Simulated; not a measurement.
## Run report: Cd3HgO4, geometry relaxation (part 1 of 3)

Cd3HgO4 (8 atoms in the cell), computed with DFT PBE, scalar-relativistic, plane waves, PAW, no spin polarisation.

The structure was made by a generator, so it may or may not be a known phase.

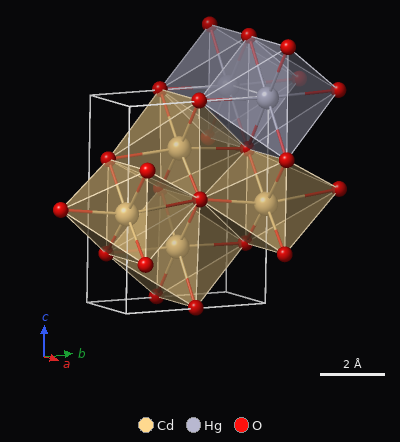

The starting structure (polyhedral view of the cell of the calculation, seen slightly off an axis; polyhedra are completed across the faces of the cell). An atom can appear more than once, as a periodic image.

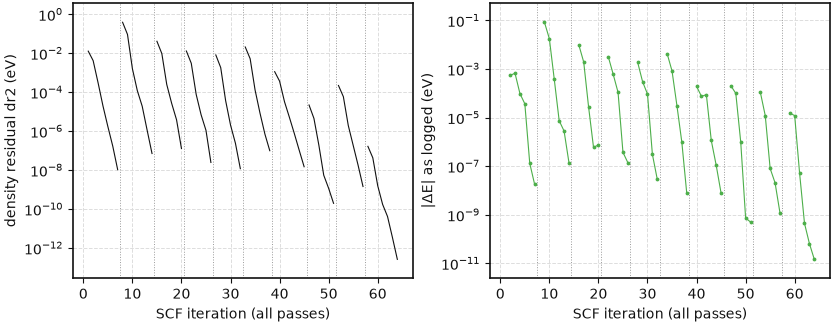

Convergence of the self-consistent field: density residual dr2 and size of the energy change against the SCF iteration. The dotted lines part the SCF passes of the relaxation: geometry steps, rejected trials and re-solves on a re-selected basis. The 10 passes take 6 to 7 iterations each, 64 in all.

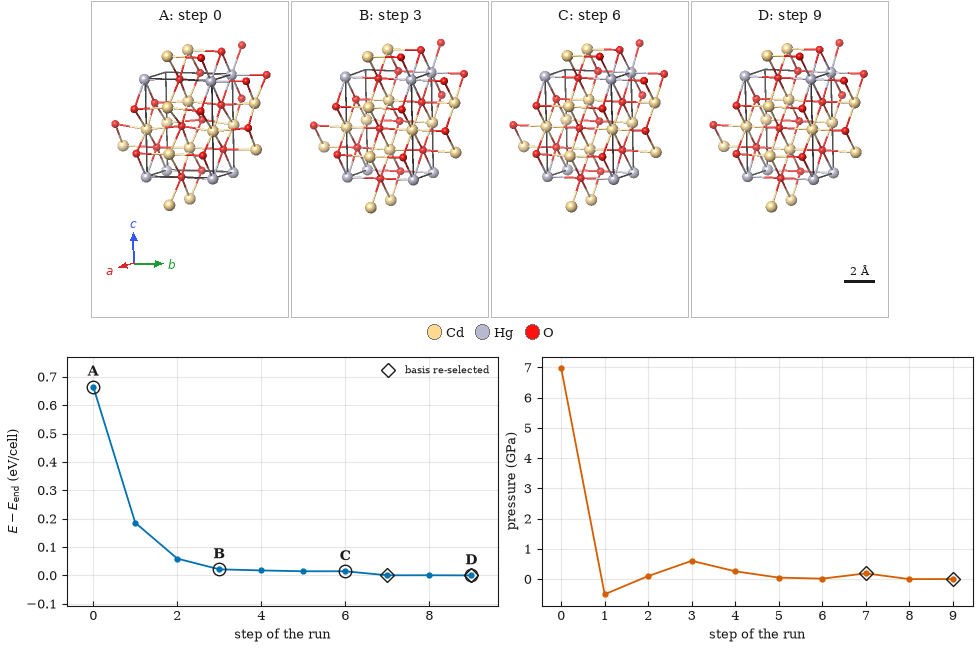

Frames of the relaxation (ball-and-stick view of the cell of the calculation, with bonded neighbours outside it, seen slightly off an axis) above the curves, on which the letters mark them (the first geometry is step 0 here and step 1 in the log).

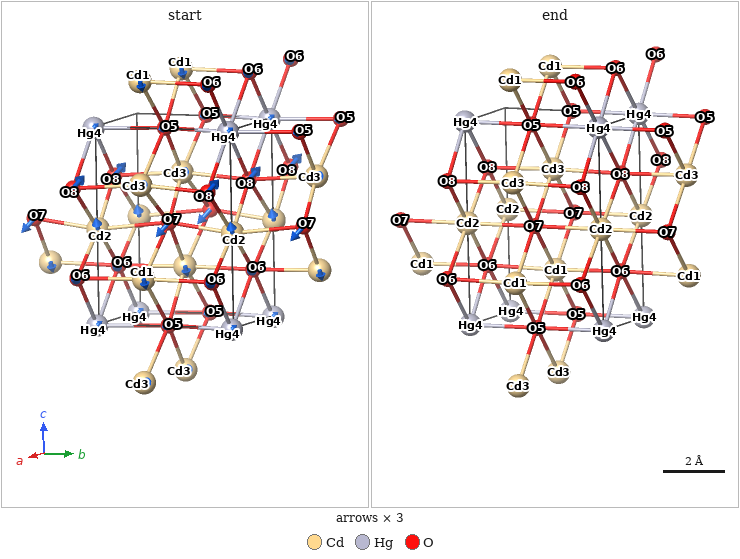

Before (left) and after (right) the relaxation, at one scale (ball-and-stick view of the cell of the calculation, with bonded neighbours outside it, seen slightly off an axis). The blue arrows give the displacements (without the part carried along by the change of the cell), magnified 3 times. Over 7 geometry steps the energy falls by 0.665 eV per cell of the calculation. The largest force component goes from 1.8 to 0.0014 eV/Å. Pressure: 6.99 GPa at the start and 0.00 GPa at the end. 1 further SCF at an unchanged geometry re-selected the plane-wave basis for the new cell. O8 moves most relative to the cell: 0.24 Å. Largest moves by element: O 0.24 Å, Cd 0.16 Å, Hg 0.08 Å. The drawn cell changes as follows: a 3.384 → 3.406 Å (+0.6 %), b 4.809 → 4.800 Å (−0.2 %), c 6.653 → 6.829 Å (+2.6 %), α 88.7° → 90.0°, β 87.4° → 88.2°, γ 91.8° → 90.0°; the volume changes by +3.2 %. Distances before and after: Cd3–O7 2.049 → 2.366 Å, Cd2–O8 2.168 → 2.397 Å, Cd2–O6 2.193 → 2.397 Å, Cd3–O5 2.287 → 2.470 Å. Among the angles that change: O7–Cd2–O7 166.0° → 180.0°, Cd2–O7–Cd2 166.0° → 180.0°, O5–Cd3–O7 168.2° → 179.7°. The space group (tolerance 0.01 Å) goes from P1 (No. 1) to P2/m (No. 10). The energy change given includes the shifts at the re-selections in mid-walk, which come without any move. A last SCF at the same geometry on a re-selected plane-wave basis shifts the energy by −0.4 meV per cell of the calculation. (Atoms are counted from 1 in the order of the input.)

The input and output of the run follow.

### Input file
```yaml
crystal:
  lattice:
    - [3.3828685033, -0.0531147432, 0.0754700305]
    - [-0.0745078702, 4.8084937, 0.0544999994]
    - [0.1512829427, 0.0778798082, 6.6506343243]
  atoms:
    - { symbol: Cd, position: [0.5173777714, 0.4984262017, 0.2712911998] }
    - { symbol: Cd, position: [-0.0200935943, -0.0005478687, 0.4792886338] }
    - { symbol: Cd, position: [0.537717373, 0.4947874236, 0.7483790545] }
    - { symbol: Hg, position: [0.0071731914, -0.0107587807, -0.0075640734] }
    - { symbol: O, position: [-0.027905437, 0.5085993683, 0.0018713769] }
    - { symbol: O, position: [0.4882064247, -0.0045148788, 0.2630761358] }
    - { symbol: O, position: [-0.028430812, 0.5259230885, 0.5234321587] }
    - { symbol: O, position: [0.5259550828, -0.0119145538, 0.7202255139] }
basis:
  ecutwfc: 420
kpoints:
  mp_grid: { grid: [6, 4, 4] }
hamiltonian:
  xc: pbe
scf:
  occupations: { method: gaussian, width: 0.2 }
  lower_state_search: "off"
output:
  forces: true
  stress: true
  eigenvalues: true
relax:
  adjacent_minimum: "off"
  f_tol: 0.025
  max_steps: 60
  cell: { stress_tol: 0.25 }
```

Run as:
```bash
dft run input.yaml --threads 4 --pin off --max-ram 8192MiB --backend cpu --events-out ev --progress --plain --runs-dir out
```

### Output
```
Engine: dft, x86_64-unknown-linux-gnu
Pseudopotentials: kind: paw
Pseudopotential: Cd, paw, valence charge 20, recommended cutoff 420 eV (normal), Cd.paw
Pseudopotential: Hg, paw, valence charge 20, recommended cutoff 420 eV (normal), Hg.paw
Pseudopotential: O, paw, valence charge 6, recommended cutoff 420 eV (normal), O.paw
Functional definition: PBE
  parameter kappa = 0.804
  parameter beta = 0.06672455060314922
  exchange = pbe_x(kappa = kappa, mu = beta*pi^2/3)
  correlation = pbe_c(beta = beta)
Crystal: 8 atoms, lattice volume = 108.086 Å³
Basis set: ecut = 420 eV, 2105 PW (Γ), exchange–correlation on 48×72×90 points (8 copies of the dense FFT grid, shifted against one another)
Bands: 63, of which v1, the nominal top of the filled ones, is band 52 counted from 1 (51 counted from 0)
Symmetry: 1 space group operations
Space group: P1 (ITA 1), of the structure as read, at distance tolerance 4.8e-5 Å
k-points: 52 of 96 (time reversal used)
Non-local potential: Cd, projectors of the file, l = 0: 3, l = 1: 2, l = 2: 2, l = 3: 1
Non-local potential: Hg, projectors of the file, l = 0: 3, l = 1: 2, l = 2: 2, l = 3: 1
Non-local potential: O, projectors of the file, l = 0: 2, l = 1: 2, l = 2: 1
PAW form: soft (Blöchl's): semilocal exchange-correlation on the pseudo side does not see the compensation charge
PAW one-centre angular grid: Cd, 590 points (default); XC on 64 Gauss nodes
PAW one-centre angular grid: Hg, 590 points (default); XC on 64 Gauss nodes
PAW one-centre angular grid: O, 110 points (default); XC on 64 Gauss nodes
Initial density: superposition of atomic densities (neutral atoms: chi_scale 0, normalization atom), corrected by the library's trained network
Initial wavefunctions: pseudopotential atomic-orbital guess
Functional: x = pbe(κ = 0.804, μ = 0.2195149727645171), c = pbe(β = 0.06672455060314922)
SCF iter   1: F=—  HF=-40842.293610 eV  |F-HF|=—  |Δ(HF+E_count)|=         —  Δρ=2.97e-3  dr2=1.27e-2  ethr=1.77e-3  ⟨swp⟩=5.3  Hψ=10760  notcnv=0  defer=11
preconditioner: auto → Resta (q_TF=auto, 2.711 Å⁻¹)  ε∞=6.2  [insulator: Δε(μ)=0.231 eV  Ē_g=13.301 eV  σ=0.200 eV  W_gap=0.54  n_scr=36 (ndim 8)  ℏωp=30.3 eV  f_vac=0.003  D(μ)=0.74/eV (n_scr^D=2)  ε∞_Penn≈6.2]
SCF iter   2: F=—  HF=-40842.294154 eV  |F-HF|=—  |Δ(HF+E_count)|=   5.44e-4  Δρ=1.41e-3  dr2=4.14e-3  ethr=1.22e-5  ⟨swp⟩=2.0  Hψ=4080  notcnv=0  defer=11
SCF iter   3: F=—  HF=-40842.293485 eV  |F-HF|=—  |Δ(HF+E_count)|=   6.69e-4  Δρ=2.84e-4  dr2=3.06e-4  ethr=3.98e-6  ⟨swp⟩=1.8  Hψ=3209  notcnv=0  defer=11
SCF iter   4: F=—  HF=-40842.293387 eV  |F-HF|=—  |Δ(HF+E_count)|=   9.75e-5  Δρ=1.25e-4  dr2=1.96e-5  ethr=2.94e-7  ⟨swp⟩=2.4  Hψ=4273  notcnv=0  defer=11
SCF iter   5: F=—  HF=-40842.293424 eV  |F-HF|=—  |Δ(HF+E_count)|=   3.69e-5  Δρ=3.80e-5  dr2=1.70e-6  ethr=1.89e-8  ⟨swp⟩=2.0  Hψ=4989  notcnv=0  defer=11
SCF iter   6: F=—  HF=-40842.293424 eV  |F-HF|=—  |Δ(HF+E_count)|=   1.32e-7  Δρ=1.48e-5  dr2=1.67e-7  ethr=1.64e-9  ⟨swp⟩=2.0  Hψ=4986  notcnv=0  defer=11
SCF iter   7: F=-40842.293424 eV  HF=-40842.293424 eV  |F-HF|=2.72e-9  |Δ(HF+E_count)|=   1.77e-8  Δρ=2.96e-6  dr2=1.04e-8  ethr=9.62e-11  ⟨swp⟩=8.4  Hψ=12793  notcnv=0
SCF 1 converged in 7 iterations: F = -40842.293424 eV  dr2 = 1.04e-8
  greatest PAW one-centre occupation: 1.000 electrons in one spin orbital (limit 2), on the Cd atom at site 2 (counted from 0), in its partial waves of l = 1
relax step   1: F+E_penalty+E_count = -40842.29342391 eV  Δ(F+E_penalty+E_count) = +0.000e0 eV  max|allowed force component| = 1.850e0 eV/Å  Δτ_max = 0.0000 Å  P = +6.988 GPa  Ω = 108.086 Å³  (7 SCF iters, dr2 threshold 1.00e-7 eV, accepted)
Crystal: 8 atoms, lattice volume = 112.666 Å³
Basis set: ecut = 420 eV, 2191 PW (Γ), exchange–correlation on 48×72×90 points (8 copies of the dense FFT grid, shifted against one another)
Initial density: handed on by an earlier stage of this run
Initial wavefunctions: those handed on with the density
iter 1 solved again at ethr=3.72e-4 eV; its pass at ethr=3.10e-3 eV (dr2=3.87e-1 eV) is discarded
SCF iter   1: F=—  HF=-40842.873967 eV  |F-HF|=—  |Δ(HF+E_count)|=         —  Δρ=2.28e-2  dr2=3.87e-1  ethr=3.72e-4  ⟨swp⟩=1.3  Hψ=14224  notcnv=0
preconditioner: auto → Resta (q_TF=auto, 2.692 Å⁻¹)  ε∞=6.2  [insulator: Δε(μ)=0.336 eV  Ē_g=13.035 eV  σ=0.200 eV  W_gap=0.63  n_scr=38 (ndim 8)  ℏωp=29.7 eV  f_vac=0.007  D(μ)=0.72/eV (n_scr^D=2)  ε∞_Penn≈6.2]
SCF iter   2: F=—  HF=-40842.790133 eV  |F-HF|=—  |Δ(HF+E_count)|=   8.38e-2  Δρ=1.14e-2  dr2=9.18e-2  ethr=3.72e-4  ⟨swp⟩=2.2  Hψ=4673  notcnv=0
SCF iter   3: F=—  HF=-40842.772566 eV  |F-HF|=—  |Δ(HF+E_count)|=   1.76e-2  Δρ=1.57e-3  dr2=1.60e-3  ethr=8.83e-5  ⟨swp⟩=2.0  Hψ=4930  notcnv=0
SCF iter   4: F=—  HF=-40842.772941 eV  |F-HF|=—  |Δ(HF+E_count)|=   3.75e-4  Δρ=3.16e-4  dr2=1.20e-4  ethr=1.53e-6  ⟨swp⟩=2.9  Hψ=5751  notcnv=0
SCF iter   5: F=—  HF=-40842.772933 eV  |F-HF|=—  |Δ(HF+E_count)|=   7.43e-6  Δρ=1.27e-4  dr2=1.88e-5  ethr=1.15e-7  ⟨swp⟩=2.0  Hψ=5389  notcnv=0
SCF iter   6: F=—  HF=-40842.772936 eV  |F-HF|=—  |Δ(HF+E_count)|=   2.79e-6  Δρ=3.14e-5  dr2=1.12e-6  ethr=1.81e-8  ⟨swp⟩=2.0  Hψ=5320  notcnv=0
SCF iter   7: F=-40842.772936 eV  HF=-40842.772936 eV  |F-HF|=1.19e-8  |Δ(HF+E_count)|=   1.37e-7  Δρ=7.88e-6  dr2=7.02e-8  ethr=7.69e-10  ⟨swp⟩=6.3  Hψ=12028  notcnv=0
SCF 2 converged in 7 iterations: F = -40842.772936 eV  dr2 = 7.02e-8
  greatest PAW one-centre occupation: 1.000 electrons in one spin orbital (limit 2), on the Hg atom at site 3 (counted from 0), in its partial waves of l = 0
relax step   2: F+E_penalty+E_count = -40842.77293628 eV  Δ(F+E_penalty+E_count) = -4.795e-1 eV  max|allowed force component| = 6.599e-1 eV/Å  Δτ_max = 0.1877 Å  P = -0.501 GPa  Ω = 112.666 Å³  energy of the carried Pulay correction = -1.398e-2 eV  (7 SCF iters, dr2 threshold 8.00e-7 eV, accepted)
Crystal: 8 atoms, lattice volume = 111.243 Å³
Basis set: ecut = 420 eV, 2161 PW (Γ), exchange–correlation on 48×72×90 points (8 copies of the dense FFT grid, shifted against one another)
iter 1 solved again at ethr=3.90e-5 eV; its pass at ethr=3.10e-3 eV (dr2=4.06e-2 eV) is discarded
SCF iter   1: F=—  HF=-40842.911126 eV  |F-HF|=—  |Δ(HF+E_count)|=         —  Δρ=8.59e-3  dr2=4.08e-2  ethr=3.90e-5  ⟨swp⟩=1.2  Hψ=13486  notcnv=0
preconditioner: auto → Resta (q_TF=auto, 2.698 Å⁻¹)  ε∞=6.2  [insulator: Δε(μ)=0.318 eV  Ē_g=13.104 eV  σ=0.200 eV  W_gap=0.67  n_scr=38 (ndim 8)  ℏωp=29.9 eV  f_vac=0.002  D(μ)=0.76/eV (n_scr^D=2)  ε∞_Penn≈6.2]
SCF iter   2: F=—  HF=-40842.901231 eV  |F-HF|=—  |Δ(HF+E_count)|=   9.89e-3  Δρ=4.24e-3  dr2=9.54e-3  ethr=3.90e-5  ⟨swp⟩=2.1  Hψ=4954  notcnv=0
SCF iter   3: F=—  HF=-40842.899301 eV  |F-HF|=—  |Δ(HF+E_count)|=   1.93e-3  Δρ=5.67e-4  dr2=2.48e-4  ethr=9.17e-6  ⟨swp⟩=2.0  Hψ=4941  notcnv=0
SCF iter   4: F=—  HF=-40842.899327 eV  |F-HF|=—  |Δ(HF+E_count)|=   2.66e-5  Δρ=1.65e-4  dr2=2.67e-5  ethr=2.39e-7  ⟨swp⟩=2.3  Hψ=5272  notcnv=0
SCF iter   5: F=—  HF=-40842.899328 eV  |F-HF|=—  |Δ(HF+E_count)|=   5.96e-7  Δρ=5.61e-5  dr2=3.78e-6  ethr=2.57e-8  ⟨swp⟩=2.0  Hψ=5195  notcnv=0
SCF iter   6: F=-40842.899329 eV  HF=-40842.899329 eV  |F-HF|=4.45e-9  |Δ(HF+E_count)|=   7.47e-7  Δρ=1.04e-5  dr2=1.27e-7  ethr=7.69e-10  ⟨swp⟩=6.0  Hψ=13060  notcnv=0
SCF 3 converged in 6 iterations: F = -40842.899329 eV  dr2 = 1.27e-7
relax step   3: F+E_penalty+E_count = -40842.89932869 eV  Δ(F+E_penalty+E_count) = -1.264e-1 eV  max|allowed force component| = 2.912e-1 eV/Å  Δτ_max = 0.0604 Å  P = +0.100 GPa  Ω = 111.243 Å³  energy of the carried Pulay correction = -9.699e-3 eV  (6 SCF iters, dr2 threshold 8.00e-7 eV, accepted)
Crystal: 8 atoms, lattice volume = 110.603 Å³
Basis set: ecut = 420 eV, 2147 PW (Γ), exchange–correlation on 48×72×90 points (8 copies of the dense FFT grid, shifted against one another)
iter 1 solved again at ethr=1.24e-5 eV; its pass at ethr=3.10e-3 eV (dr2=1.29e-2 eV) is discarded
SCF iter   1: F=—  HF=-40842.941106 eV  |F-HF|=—  |Δ(HF+E_count)|=         —  Δρ=5.02e-3  dr2=1.29e-2  ethr=1.24e-5  ⟨swp⟩=1.2  Hψ=16235  notcnv=0
preconditioner: auto → Resta (q_TF=auto, 2.700 Å⁻¹)  ε∞=6.2  [insulator: Δε(μ)=0.333 eV  Ē_g=13.142 eV  σ=0.200 eV  W_gap=0.68  n_scr=38 (ndim 8)  ℏωp=30.0 eV  f_vac=0.002  D(μ)=0.75/eV (n_scr^D=2)  ε∞_Penn≈6.2]
SCF iter   2: F=—  HF=-40842.937844 eV  |F-HF|=—  |Δ(HF+E_count)|=   3.26e-3  Δρ=2.48e-3  dr2=3.02e-3  ethr=1.24e-5  ⟨swp⟩=2.3  Hψ=4925  notcnv=0
SCF iter   3: F=—  HF=-40842.937229 eV  |F-HF|=—  |Δ(HF+E_count)|=   6.15e-4  Δρ=3.27e-4  dr2=7.63e-5  ethr=2.91e-6  ⟨swp⟩=2.0  Hψ=4903  notcnv=0
SCF iter   4: F=—  HF=-40842.937120 eV  |F-HF|=—  |Δ(HF+E_count)|=   1.09e-4  Δρ=8.46e-5  dr2=6.90e-6  ethr=7.34e-8  ⟨swp⟩=2.1  Hψ=4837  notcnv=0
SCF iter   5: F=—  HF=-40842.937121 eV  |F-HF|=—  |Δ(HF+E_count)|=   3.71e-7  Δρ=3.11e-5  dr2=1.08e-6  ethr=6.64e-9  ⟨swp⟩=2.2  Hψ=5543  notcnv=0
SCF iter   6: F=-40842.937121 eV  HF=-40842.937121 eV  |F-HF|=6.35e-9  |Δ(HF+E_count)|=   1.39e-7  Δρ=4.43e-6  dr2=2.44e-8  ethr=7.69e-10  ⟨swp⟩=5.5  Hψ=11302  notcnv=0
SCF 4 converged in 6 iterations: F = -40842.937121 eV  dr2 = 2.44e-8
```

The PBE cell relaxation behind this (8 atoms in its input) took 23 s (wall time) on 4 threads of AMD EPYC 9R45 (Zen 5), with a peak memory of 0.7 GiB. The host was shared, so the time is rough. The program was a development build.
